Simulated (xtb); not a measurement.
**Geometry relaxation of BSiN2H7 (part 1 of 2)**

- system: BSiN2H7
- method: GFN2-xTB (xtb 6.7.1)

The geometry comes from this level: GFN2-xTB.

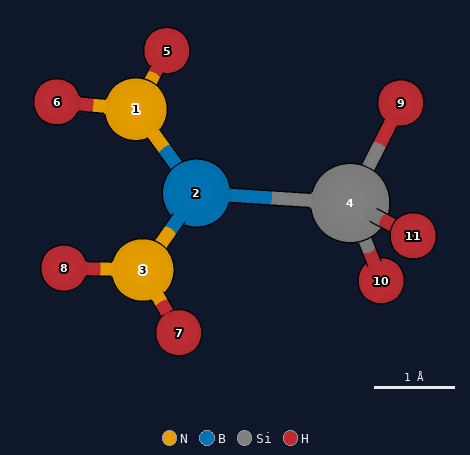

Fig. 1: The starting structure (ball-and-stick view, seen at a tilt; atoms are numbered from 1 in the order of the input). Bond lengths as drawn: B–N 1.41 Å, B–Si 1.96 Å, H–N 1.00 to 1.01 Å and H–Si 1.48 Å.

Input file (mol.xyz):
```
11

N     -1.093230     1.116420     0.483790
B     -0.091800     0.140250     0.339000
N      0.543070    -0.318770     1.506740
Si     0.395650    -0.565900    -1.425370
H     -1.604570     1.506850    -0.286320
H     -1.376630     1.496570     1.372100
H      1.269100    -1.011400     1.509700
H      0.315800     0.010520     2.430240
H     -0.026250     0.274500    -2.563110
H     -0.175650    -1.891940    -1.733790
H      1.844510    -0.757100    -1.632990
```

File .CHRG:
```
0
```

File .UHF:
```
0
```

Launch command:
```bash
xtb mol.xyz --opt vtight > run.log
```

What the program printed:
```
* xtb version 6.7.1
   ID    Z sym.   atoms
    1    7 N      1, 3
    2    5 B      2
    3   14 Si     4
    4    1 H      5-11

           -------------------------------------------------
          |                Calculation Setup                |
           -------------------------------------------------

          program call               : xtb mol.xyz --opt vtight
          coordinate file            : mol.xyz
          omp threads                :                     1

           -------------------------------------------------
          |                 G F N 2 - x T B                 |
           -------------------------------------------------

      * Hamiltonian:
        H0-scaling (s, p, d)           1.850000    2.230000    2.230000
        zeta-weighting                 0.500000
      * Dispersion:
        s8                             2.700000
        a1                             0.520000
        a2                             5.000000
        s9                             5.000000
      * Repulsion:
        kExp                           1.500000    1.000000
        rExp                           1.000000
      * Coulomb:
        alpha                          2.000000
        third order                    shell-resolved
        anisotropic                    true
        a3                             3.000000
        a5                             4.000000
        cn-shift                       1.200000
        cn-exp                         4.000000
        max-rad                        5.000000

          ...................................................
          :                      SETUP                      :
          :.................................................:
          :  # basis functions                  29          :
          :  # atomic orbitals                  28          :
          :  # shells                           16          :
          :  # electrons                        24          :
          :  max. iterations                   250          :
          :  Hamiltonian                  GFN2-xTB          :
          :  restarted?                      false          :
          :  GBSA solvation                  false          :
          :  PC potential                    false          :
          :  electronic temp.          300.0000000     K    :
          :  accuracy                    1.0000000          :
          :  -> integral cutoff          0.2500000E+02      :
          :  -> integral neglect         0.1000000E-07      :
          :  -> SCF convergence          0.1000000E-05 Eh   :
          :  -> wf. convergence          0.1000000E-03 e    :
          :  Broyden damping             0.4000000          :
          :  net charge                          0          :
          :  unpaired electrons                  0          :
          ...................................................

 iter      E             dE          RMSdq      gap      omega  full diag
   1    -12.4512853 -0.124513E+02  0.630E+00    4.41       0.0  T
   2    -12.5349641 -0.836788E-01  0.441E+00    4.27       1.0  T
   3    -12.5378457 -0.288163E-02  0.203E+00    4.39       1.0  T
   4    -12.5461818 -0.833612E-02  0.186E+00    4.55       1.0  T
   5    -12.5549570 -0.877517E-02  0.996E-01    4.54       1.0  T
   6    -12.5568586 -0.190161E-02  0.300E-01    4.53       1.0  T
   7    -12.5570302 -0.171590E-03  0.904E-02    4.52       1.0  T
   8    -12.5570433 -0.130472E-04  0.437E-02    4.52       1.0  T
   9    -12.5570503 -0.707684E-05  0.439E-03    4.52       6.9  T
  10    -12.5570504 -0.111523E-06  0.131E-03    4.52      23.0  T
  11    -12.5570505 -0.169300E-07  0.276E-04    4.52     109.1  T
  12    -12.5570505 -0.958398E-10  0.217E-04    4.52     138.8  T

   *** convergence criteria satisfied after 12 iterations ***

         #    Occupation            Energy/Eh            Energy/eV
      -------------------------------------------------------------
         1        2.0000           -0.6805124             -18.5177
       ...           ...                  ...                  ...
         6        2.0000           -0.5030326             -13.6882
         7        2.0000           -0.4581264             -12.4663
         8        2.0000           -0.4201533             -11.4330
         9        2.0000           -0.3983493             -10.8396
        10        2.0000           -0.3971883             -10.8080
        11        2.0000           -0.3679154             -10.0115
        12        2.0000           -0.3516202              -9.5681 (HOMO)
        13                         -0.1855925              -5.0502 (LUMO)
        14                         -0.1545611              -4.2058
        15                         -0.1180402              -3.2120
        16                         -0.1084974              -2.9524
        17                         -0.0634938              -1.7278
       ...                                ...                  ...
        28                          0.7480490              20.3554
      -------------------------------------------------------------
                  HL-Gap            0.1660277 Eh            4.5178 eV
             Fermi-level           -0.2686063 Eh           -7.3092 eV

 SCC (total)                   0 d,  0 h,  0 min,  0.005 sec
 SCC setup                      ...        0 min,  0.000 sec (  1.235%)
 Dispersion                     ...        0 min,  0.000 sec (  0.742%)
 classical contributions        ...        0 min,  0.000 sec (  0.295%)
 integral evaluation            ...        0 min,  0.001 sec ( 13.872%)
 iterations                     ...        0 min,  0.003 sec ( 54.128%)
 molecular gradient             ...        0 min,  0.001 sec ( 28.369%)
 printout                       ...        0 min,  0.000 sec (  1.205%)

         :::::::::::::::::::::::::::::::::::::::::::::::::::::
         ::                     SUMMARY                     ::
         :::::::::::::::::::::::::::::::::::::::::::::::::::::
         :: total energy             -12.405579339086 Eh    ::
         :: gradient norm              0.000557929517 Eh/a0 ::
         :: HOMO-LUMO gap              4.517844585057 eV    ::
         ::.................................................::
         :: SCC energy               -12.557042044037 Eh    ::
         :: -> isotropic ES            0.048552019687 Eh    ::
         :: -> anisotropic ES          0.007691590601 Eh    ::
         :: -> anisotropic XC          0.005959688766 Eh    ::
         :: -> dispersion             -0.005613269557 Eh    ::
         :: repulsion energy           0.151462704951 Eh    ::
         :: add. restraining           0.000000000000 Eh    ::
         :: total charge              -0.000000000000 e     ::
         :::::::::::::::::::::::::::::::::::::::::::::::::::::

      -----------------------------------------------------------
     |                   =====================                   |
     |                        A N C O P T                        |
     |                   =====================                   |
     |               Approximate Normal Coordinate               |
     |                Rational Function Optimizer                |
      -----------------------------------------------------------
      -----------------------------------------------------------
     |                   =====================                   |
     |                        A N C O P T                        |
     |                   =====================                   |
     |               Approximate Normal Coordinate               |
     |                Rational Function Optimizer                |
      -----------------------------------------------------------

          ...................................................
          :                      SETUP                      :
          :.................................................:
          :   optimization level         verytight          :
          :   max. optcycles                   220          :
          :   ANC micro-cycles                  20          :
          :   degrees of freedom                27          :
          :.................................................:
          :   RF solver                   davidson          :
          :   write xtbopt.log                true          :
          :   linear?                        false          :
          :   energy convergence         0.1000000E-06 Eh   :
          :   grad. convergence          0.2000000E-03 Eh/α :
          :   maxmium RF displ.          1.0000000          :
          :   Hlow (freq-cutoff)         0.1000000E-01      :
          :   Hmax (freq-cutoff)         5.0000000          :
          :   S6 in model hess.         20.0000000          :
          ...................................................

generating ANC from exact Hessian ...
Using Lindh-Hessian (1995)
 Shifting diagonal of input Hessian by    8.8067682384036644E-003
 Lowest  eigenvalues of input Hessian
    0.000000    0.000000    0.000000    0.000000    0.000000    0.000000
    0.010000    0.013693    0.014587    0.021119    0.021331    0.022102
    0.023091    0.028707    0.034710    0.035042    0.039955    0.069046
 Highest eigenvalues
    0.703995    0.768492    1.477426    1.519144    1.682127    1.861363

........................................................................
.............................. CYCLE    1 ..............................
........................................................................

 iter      E             dE          RMSdq      gap      omega  full diag
   1    -12.5570505 -0.125571E+02  0.184E-05    4.52       0.0  T
   2    -12.5570505 -0.568434E-13  0.110E-05    4.52    2748.3  T
   3    -12.5570505 -0.213163E-13  0.342E-06    4.52    8814.5  T
     SCC iter.                  ...        0 min,  0.001 sec
     gradient                   ...        0 min,  0.001 sec
 * total energy  :   -12.4055793 Eh     change       -0.4068923E-09 Eh
   gradient norm :     0.0005572 Eh/α   predicted     0.0000000E+00 (-100.00%)
   displ. norm   :     0.0075439 α      lambda       -0.8801142E-06
   maximum displ.:     0.0047294 α      in ANC's #3, #10, #5, ...

........................................................................
.............................. CYCLE    2 ..............................
........................................................................

 iter      E             dE          RMSdq      gap      omega  full diag
   1    -12.5569977 -0.125570E+02  0.164E-02    4.52       0.0  T
   2    -12.5569977 -0.708066E-08  0.105E-02    4.52       2.9  T
   3    -12.5569977 -0.225303E-08  0.108E-03    4.52      27.8  T
   4    -12.5569977 -0.842167E-09  0.725E-04    4.52      41.6  T
   5    -12.5569977 -0.895167E-09  0.207E-04    4.52     145.9  T
     SCC iter.                  ...        0 min,  0.001 sec
     gradient                   ...        0 min,  0.001 sec
 * total energy  :   -12.4055798 Eh     change       -0.4377883E-06 Eh
   gradient norm :     0.0001665 Eh/α   predicted    -0.4402168E-06 (   0.55%)
   displ. norm   :     0.0043441 α      lambda       -0.3079628E-06
   maximum displ.:     0.0026462 α      in ANC's #3, #10, #8, ...

........................................................................
.............................. CYCLE    3 ..............................
........................................................................

 iter      E             dE          RMSdq      gap      omega  full diag
   1    -12.5569974 -0.125570E+02  0.751E-03    4.52       0.0  T
   2    -12.5569974 -0.137483E-08  0.485E-03    4.52       6.2  T
   3    -12.5569974 -0.540775E-09  0.373E-04    4.52      80.9  T
   4    -12.5569974 -0.666134E-10  0.238E-04    4.52     126.7  T
     SCC iter.                  ...        0 min,  0.001 sec
     gradient                   ...        0 min,  0.001 sec
 * total energy  :   -12.4055800 Eh     change       -0.1990075E-06 Eh
   gradient norm :     0.0001531 Eh/α   predicted    -0.1550980E-06 ( -22.06%)
   displ. norm   :     0.0011157 α      lambda       -0.4162997E-07
   maximum displ.:     0.0006136 α      in ANC's #3, #8, #10, ...

........................................................................
.............................. CYCLE    4 ..............................
........................................................................

 iter      E             dE          RMSdq      gap      omega  full diag
   1    -12.5570160 -0.125570E+02  0.218E-03    4.52       0.0  T
   2    -12.5570160 -0.212061E-09  0.139E-03    4.52      21.6  T
   3    -12.5570160  0.569527E-09  0.335E-04    4.52      89.9  T
   4    -12.5570160 -0.703926E-09  0.132E-04    4.52     229.2  T
     SCC iter.                  ...        0 min,  0.001 sec
     gradient                   ...        0 min,  0.001 sec
 * total energy  :   -12.4055800 Eh     change       -0.3051072E-07 Eh
   gradient norm :     0.0000288 Eh/α   predicted    -0.2241058E-07 ( -26.55%)
   displ. norm   :     0.0006863 α      lambda       -0.4748206E-08
   maximum displ.:     0.0003492 α      in ANC's #3, #2, #8, ...

   *** GEOMETRY OPTIMIZATION CONVERGED AFTER 4 ITERATIONS ***

------------------------------------------------------------------------
 total energy gain   :        -0.0000007 Eh       -0.0004 kcal/mol
 total RMSD          :         0.0030047 a0        0.0016 Å
 total power (kW/mol):        -0.0004383 (step)   -0.1226 (real)
------------------------------------------------------------------------

 ANCopt (total)                0 d,  0 h,  0 min,  0.014 sec
 optimizer setup                ...        0 min,  0.000 sec (  0.370%)
 model hessian                  ...        0 min,  0.001 sec (  4.337%)
 ANC generation                 ...        0 min,  0.000 sec (  1.116%)
 coordinate transformation      ...        0 min,  0.000 sec (  0.135%)
 single point calculation       ...        0 min,  0.012 sec ( 87.250%)
 optimization log               ...        0 min,  0.000 sec (  1.236%)
 hessian update                 ...        0 min,  0.000 sec (  0.160%)
 rational function              ...        0 min,  0.000 sec (  2.341%)

================
 final structure:
================
```

Timing: the xtb run behind this (11 atoms in its input) took 0.05 s of wall time on one thread of Intel Xeon at 2.6 GHz (Ice Lake). The host was shared with other jobs.
